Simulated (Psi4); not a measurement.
# Single-point calculation, with input and output: NH$_{3}$ (charge −1)

NH$_{3}$, charge −1, multiplicity 2, computed with BP86/def2-TZVP, UKS (Psi4 1.11).

The geometry is that of the parent species in another charge or spin state. The geometry comes from this level: PBE0-D4/def2-TZVP.

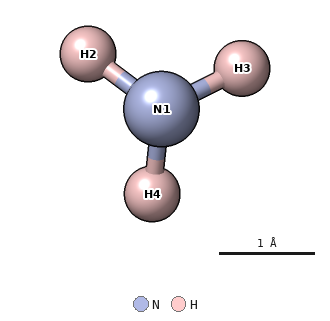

Fig. 1: The structure as given in the input (ball-and-stick view, seen on its broad side; atoms are numbered from 1 in the order of the input). Bond lengths as drawn: H–N 1.01 Å.

Input file (calc.py)
```python
import psi4

psi4.set_memory('1600 MB')
psi4.set_num_threads(1)
psi4.core.set_output_file('output.dat', False)

m = psi4.geometry("""
-1 2
N     -0.069910     0.249470     0.110930
H      0.490470    -0.301820     0.749180
H     -0.887480    -0.301940    -0.118910
H      0.466920     0.354280    -0.741200
symmetry c1
""")

psi4.set_options({
    'basis': 'def2-TZVP',
    'reference': 'uks',
    'puream': True,
    'scf_type': 'pk',
    'dft_radial_points': 25,
    'dft_spherical_points': 50,
    'maxiter': 100,
})

E = psi4.energy('bp86', molecule=m)
print('E =', round(E, 9))
```

Hardware: 1 thread of Intel Xeon @ 2.70GHz, 189 GiB of memory available, shared host.

Command:
```bash
python calc.py
```

Log
```
=> Loading Basis Set <=

    Name: DEF2-TZVP
    Role: ORBITAL
    Keyword: BASIS

         ---------------------------------------------------------
                                   SCF
                              UKS Reference
                        1 Threads,   1525 MiB Core
         ---------------------------------------------------------

  ==> Geometry <==

    Molecular point group: c1
    Full point group: C1

    Geometry (in Angstrom), charge = -1, multiplicity = 2:

       Center              X                  Y                   Z               Mass
    ------------   -----------------  -----------------  -----------------  -----------------
         N           -0.016552279052     0.059066491715     0.026264401591    14.003074004430
         H            0.543827720948    -0.492223508285     0.664514401591     1.007825032230
         H           -0.834122279052    -0.492343508285    -0.203575598409     1.007825032230
         H            0.520277720948     0.163876491715    -0.825865598409     1.007825032230

  Running in c1 symmetry.

  Rotational constants: A =      9.98899  B =      9.98872  C =      6.30654 [cm^-1]
  Rotational constants: A = 299462.26821  B = 299454.39360  C = 189065.44340 [MHz]
  Nuclear repulsion =   11.949539011427511

  Charge       = -1
  Multiplicity = 2
  Electrons    = 11
  Nalpha       = 6
  Nbeta        = 5

  ==> Algorithm <==

  SCF Algorithm Type is PK.
  DIIS enabled.
  MOM disabled.
  Fractional occupation disabled.
  Guess Type is SAD.
  Energy threshold   = 1.00e-06
  Density threshold  = 1.00e-06
  Integral threshold = 1.00e-12

  ==> Primary Basis <==

  Basis Set: DEF2-TZVP
    Blend: DEF2-TZVP
    Number of shells: 23
    Number of basis functions: 49
    Number of Cartesian functions: 54
    Spherical Harmonics?: true
    Max angular momentum: 3

  ==> DFT Potential <==

   => LibXC <=

    Version 7.1.2

   => Composite Functional: BP86 <=

    BP86 GGA Exchange-Correlation Functional

    Deriv               =              1
    GGA                 =           TRUE
    Meta                =          FALSE

    Exchange Hybrid     =          FALSE
    MP2 Hybrid          =          FALSE

   => Exchange Functionals <=

    1.0000     XC_GGA_X_B88

   => Correlation Functionals <=

    1.0000     XC_GGA_C_P86

   => LibXC Density Thresholds  <==

    XC_GGA_C_P86:  1.00E-15
    XC_GGA_X_B88:  1.00E-15

   => Molecular Quadrature <=

    Radial Scheme          =       TREUTLER
    Pruning Scheme         =           NONE
    Nuclear Scheme         =       TREUTLER

    Blocking Scheme        =         OCTREE
    BS radius alpha        =              1
    Pruning alpha          =              1
    Radial Points          =             25
    Spherical Points       =             50
    Total Points           =           4968
    Total Blocks           =             58
    Max Points             =            250
    Max Functions          =             49
    Weights Tolerance      =       1.00E-15

  ==> Integral Setup <==

  Using in-core PK algorithm.
   Calculation information:
      Number of atoms:                   4
      Number of AO shells:              23
      Number of primitives:             38
      Number of atomic orbitals:        54
      Number of basis functions:        49

      Integral cutoff                 1.00e-12
      Number of threads:                 1

  Performing in-core PK
  Using 1501850 doubles for integral storage.
  We computed 38226 shell quartets total.
  Whereas there are 38226 unique shell quartets.

  ==> DiskJK: Disk-Based J/K Matrices <==

    J tasked:                  Yes
    K tasked:                   No
    wK tasked:                  No
    Memory [MiB]:             1137
    Schwarz Cutoff:          1E-12

  Cached 100.0% of DFT collocation blocks in 0.007 [GiB].

  Minimum eigenvalue in the overlap matrix is 4.9560245268E-03.
  Reciprocal condition number of the overlap matrix is 8.2310607933E-04.
    Using symmetric orthogonalization.

  ==> Pre-Iterations <==

  SCF Guess: Superposition of Atomic Densities via on-the-fly atomic UHF (no occupation information).

   -------------------------
    Irrep   Nso     Nmo
   -------------------------
     A         49      49
   -------------------------
    Total      49      49
   -------------------------

  ==> Iterations <==

                        Total Energy        Delta E     RMS |[F,P]|

   @UKS iter SAD:   -56.20740203433895   -5.62074e+01   0.00000e+00
   @UKS iter   1:   -56.02938044121294    1.78022e-01   2.11257e-02 DIIS/ADIIS
   @UKS iter   2:   -54.44746087697781    1.58192e+00   3.50396e-02 DIIS/ADIIS
   @UKS iter   3:   -56.49177129990380   -2.04431e+00   2.02293e-03 DIIS/ADIIS
   @UKS iter   4:   -56.49531847103102   -3.54717e-03   6.44990e-04 DIIS/ADIIS
   @UKS iter   5:   -56.49577751783409   -4.59047e-04   1.63455e-04 DIIS/ADIIS
   @UKS iter   6:   -56.49580945749516   -3.19397e-05   2.61335e-05 DIIS
   @UKS iter   7:   -56.49581024863544   -7.91140e-07   3.53248e-06 DIIS
   @UKS iter   8:   -56.49581026048683   -1.18514e-08   2.42991e-06 DIIS
   @UKS iter   9:   -56.49581027119452   -1.07077e-08   2.66203e-07 DIIS
  Energy and wave function converged.

  ==> Post-Iterations <==

   Electrons on quadrature grid:
      Nalpha   =    5.9997428888 ; deviation = -2.571e-04
      Nbeta    =    4.9997412558 ; deviation = -2.587e-04
      Ntotal   =   10.9994841446 ; deviation = -5.159e-04

   @Spin Contamination Metric:   8.166295520E-04
   @S^2 Expected:                7.500000000E-01
   @S^2 Observed:                7.508166296E-01
   @S   Expected:                5.000000000E-01
   @S   Observed:                5.000000000E-01

    Orbital Energies [Eh]
    ---------------------

    Alpha Occupied:

       1A    -13.719039     2A     -0.531397     3A     -0.173149
       4A     -0.172715     5A      0.009470     6A      0.174945

    Alpha Virtual:

       7A      0.253440     8A      0.253501     9A      0.474742
      10A      0.476691    11A      0.520630    12A      0.620844
      13A      0.680583    14A      0.684212    15A      0.685077
      16A      1.090786    17A      1.092806    18A      1.319573
      19A      1.410231    20A      1.412253    21A      1.782002
      22A      1.896986    23A      1.898340    24A      1.944493
      25A      2.114423    26A      2.175834    27A      2.177753
      28A      2.461089    29A      2.510798    30A      2.513483
      31A      2.570366    32A      2.639907    33A      2.644500
      34A      3.169634    35A      3.378225    36A      3.384957
      37A      4.193859    38A      4.429945    39A      4.431846
      40A      4.567275    41A      4.720184    42A      4.723571
      43A      4.738925    44A      4.993229    45A      4.995362
      46A      5.513447    47A      5.516289    48A      5.879140
      49A     31.412659

    Beta Occupied:

       1A    -13.715675     2A     -0.525195     3A     -0.167424
       4A     -0.166980     5A      0.013871

    Beta Virtual:

       6A      0.208952     7A      0.288014     8A      0.288090
       9A      0.489195    10A      0.490872    11A      0.530887
      12A      0.639938    13A      0.691865    14A      0.699318
      15A      0.700054    16A      1.092237    17A      1.094282
      18A      1.326100    19A      1.423258    20A      1.425301
      21A      1.787538    22A      1.902914    23A      1.904240
      24A      1.961572    25A      2.118778    26A      2.185155
      27A      2.187063    28A      2.465760    29A      2.516836
      30A      2.519524    31A      2.581123    32A      2.650590
      33A      2.655302    34A      3.185116    35A      3.387064
      36A      3.393746    37A      4.196456    38A      4.438960
      39A      4.440961    40A      4.569350    41A      4.725281
      42A      4.728593    43A      4.749793    44A      4.998856
      45A      5.001021    46A      5.520325    47A      5.523160
      48A      5.884983    49A     31.416670

    Final Occupation by Irrep:
              A
    DOCC [     5 ]
    SOCC [     1 ]
    NA   [     6 ]
    NB   [     5 ]

  @UKS Final Energy:   -56.49581027119452

   => Energetics <=

    Nuclear Repulsion Energy =             11.9495390114275111
    One-Electron Energy =                -102.0405293907387545
    Two-Electron Energy =                  41.7951765895466778
    DFT Exchange-Correlation Energy =      -8.1999964814299489
    Empirical Dispersion Energy =           0.0000000000000000
    VV10 Nonlocal Energy =                  0.0000000000000000
    Total Energy =                        -56.4958102711945216

  UHF NO Occupations:
  HONO-2 :    4  A 1.9998216
  HONO-1 :    5  A 1.9998211
  HONO-0 :    6  A 1.0000000
  LUNO+0 :    7  A 0.0001789
  LUNO+1 :    8  A 0.0001784
  LUNO+2 :    9  A 0.0000407
  LUNO+3 :   10  A 0.0000103

Computation Completed

Properties will be evaluated at   0.000000,   0.000000,   0.000000 [a0]

Properties computed using the SCF density matrix

 Multipole Moments:

 ------------------------------------------------------------------------------------
     Multipole            Electronic (a.u.)      Nuclear  (a.u.)        Total (a.u.)
 ------------------------------------------------------------------------------------

 L = 1.  Multiply by 2.5417464519 to convert [e a0] to [Debye]
 Dipole X            :         -0.2697237            0.2156503           -0.0540734
 Dipole Y            :          0.9761847           -0.7695439            0.2066408
 Dipole Z            :          0.4325347           -0.3421840            0.0903507
 Magnitude           :                                                    0.2319216

 ------------------------------------------------------------------------------------

	total time  =          1 seconds =       0.02 minutes
```

Standard output
```
E = -56.495810271
```

Results in brief

| quantity | value |
| --- | --- |
| outcome | converged |
| total energy | −56.495810 hartree |
| basis functions | 49 |
| ⟨S²⟩ | 0.751 |
| wall time | 3.6 s |
| peak memory | 0.21 GiB |

Notes

Settings noted for this run: grid set to [25, 50] (from [15, 26]); partner set to anion (from base). These settings are looser than, or depart from, a standard set-up, so the numbers are not reference values for this system. Also noted for this run: unbound anion.
